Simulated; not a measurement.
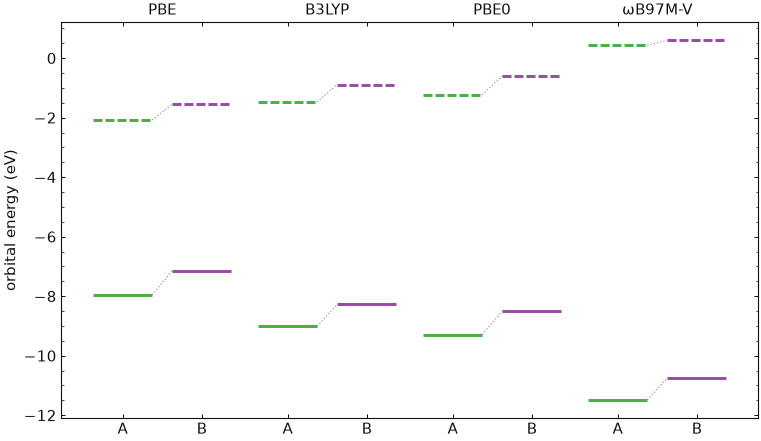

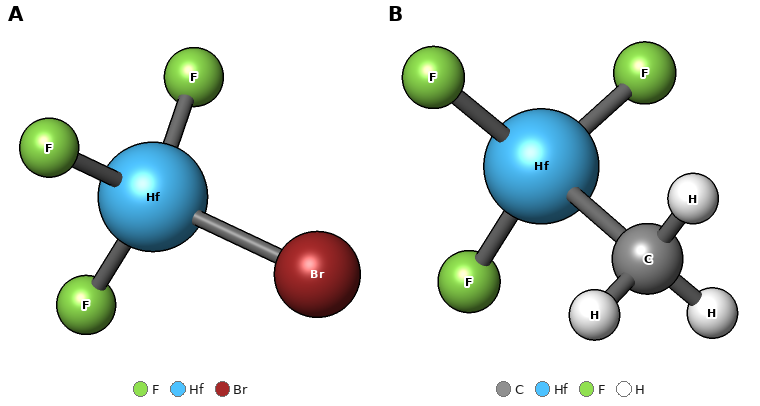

One change: A, HfBrF₃ (SMILES [F][Hf]([F])([F])[Br]), becomes B, CH₃F₃Hf (SMILES [CH3][Hf]([F])([F])[F]). Br on Hf is replaced by CH₃. HOMO (solid) and LUMO (dashed) computed in def2-TZVPP at PBE0-D4/def2-TZVP geometries, both minima by their frequencies, gas phase. Empty levels above zero depend strongly on the basis.

### What does the change do to HOMO and LUMO?

PBE: the HOMO rises by 0.80 eV, the LUMO rises by 0.53 eV, and the separation goes from 5.88 to 5.60 eV. B3LYP: the HOMO rises by 0.73 eV, the LUMO rises by 0.58 eV, and the separation goes from 7.54 to 7.39 eV. PBE0: the HOMO rises by 0.78 eV, the LUMO rises by 0.62 eV, and the separation goes from 8.06 to 7.90 eV. ωB97M-V: the HOMO rises by 0.72 eV, the LUMO rises by 0.17 eV, and the separation goes from 11.91 to 11.36 eV.

### Do the functionals agree on the effect?

They agree on the direction for both levels; the HOMO shift lies between 0.72 and 0.80 eV and the LUMO shift between 0.17 and 0.62 eV, while the separations themselves differ by up to 6.0 eV between functionals.

Caveats: core potentials past krypton; spin-orbit coupling is left out, and with Hf it can shift these values.
